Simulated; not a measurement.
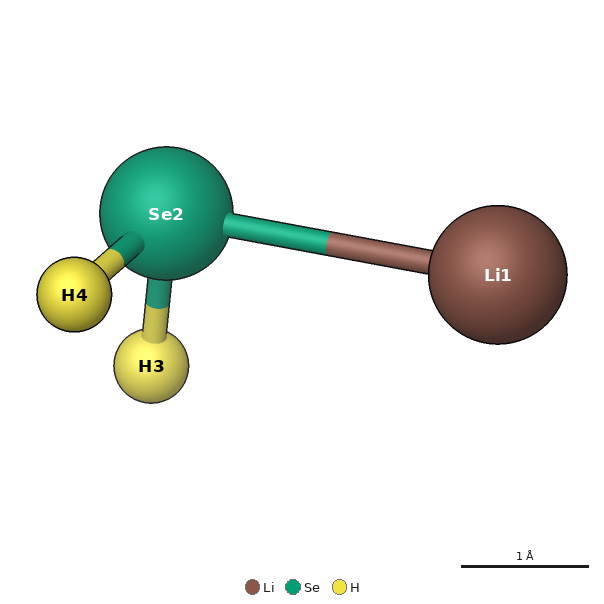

Figure made from data computed with an electronic-structure code.

The view is orthographic, and the bar gives the scale. State: charge +1, singlet. Geometry: a pair of rigid molecules at a changed separation.

Give an XYZ file in the frame of the picture: x to the right, y up, z towards the viewer, origin at the mean of the atomic positions.

```xyz
4
H2LiSe
Li   2.18   0.10   0.65
Se  -0.44   0.58  -0.31
H   -0.56  -0.62  -1.14
H   -1.17  -0.06   0.80
```

Timing: the PBE-D4/def2-TZVPPD run behind this (4 atoms in its input) took 0.8 s of wall time on 2 threads of Arm Neoverse V2. The host was shared, so the time is rough. The program was a development build.
